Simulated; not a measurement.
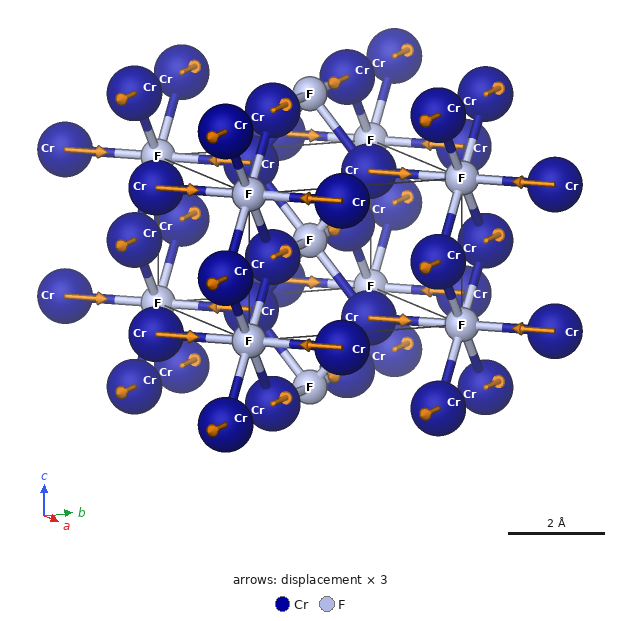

This is a relaxation of crystalline Cr₂F (built on the rutile_136 type) (coarse preliminary run). The starting structure is drawn; orange arrows show the displacements (the part carried along by the change of the cell is left out), magnified 3 times.

Style: ball-and-stick. Shown: the cell of the calculation, slightly off an axis.

Case: anti-rutile type (P4_2/mnm, No. 136).

Method: DFT PBE, scalar-relativistic, plane waves, PAW.

The input:
```yaml
crystal:
  lattice:
    - [4.8262445048, 0.0, 0.0]
    - [0.0, 4.8262445048, 0.0]
    - [0.0, 0.0, 3.1085889181]
  atoms:
    - { symbol: Cr, position: [0.306, 0.306, 0.0], spin: 2.39 }
    - { symbol: Cr, position: [0.194, 0.806, 0.5], spin: 2.39 }
    - { symbol: Cr, position: [0.694, 0.694, 0.0], spin: 2.39 }
    - { symbol: Cr, position: [0.806, 0.194, 0.5], spin: 2.39 }
    - { symbol: F, position: [0.0, 0.0, 0.0] }
    - { symbol: F, position: [0.5, 0.5, 0.5] }
basis:
  ecutwfc: 420
kpoints:
  mp_grid: { grid: [4, 4, 6] }
hamiltonian:
  xc: pbe
scf:
  occupations: { method: gaussian, width: 0.1 }
  lower_state_search: "off"
output:
  forces: true
  stress: true
  eigenvalues: true
  populations: true
magnetization:
  spin_polarized: true
relax:
  adjacent_minimum: "off"
  f_tol: 0.04
  max_steps: 70
  cell: { stress_tol: 0.4 }
```

Run as
```bash
dft run input.yaml --threads 1 --pin off --max-ram 2560MiB --backend cpu --events-out ev --progress --plain --runs-dir out
```

Question: Which element moves most?

Answer: Chromium: up to 0.33 Å, against 0.00 Å for fluorine.

Question: Describe the change and its energy.

Answer: The largest moves relative to the cell, 0.33 Å, are those of Cr1, Cr2, Cr3 and Cr4. Cr1 goes along [−1 −1 0]. F stays in place. The volume changes by +42.3 %, with a = b 4.826 → 5.743 Å (+19.0 %), c 3.109 → 3.124 Å (+0.5 %). Near-neighbour distances that change, for instance: Cr1–Cr3 2.648 → 3.811 Å, Cr1–F6 2.042 → 2.464 Å, Cr1–F5 2.089 → 2.155 Å. Among the angles between lasting bonds that change: Cr1–F6–Cr1 99.1° → 78.7°, F5–Cr2–F5 99.1° → 78.7°, Cr1–F6–Cr3 80.9° → 101.3°. The space group stays P4_2/mnm (No. 136). The energy falls by 251 meV per atom in 13 accepted moves (16 points after the start). Largest force component: 0.72 eV/Å at the start, 0.0068 eV/Å at the end. The pressure goes from 13.27 to 0.12 GPa. At 3 points the geometry stayed and the basis and grid were re-selected for the new cell (energy shift of 52.5 meV per atom at most each time).

The PBE cell relaxation behind this (6 atoms in its input) took 2.8 min on one thread of Intel Xeon at 2.6 GHz (Ice Lake), with a peak memory of 0.55 GiB. The host was shared with other jobs. The program was a development build.
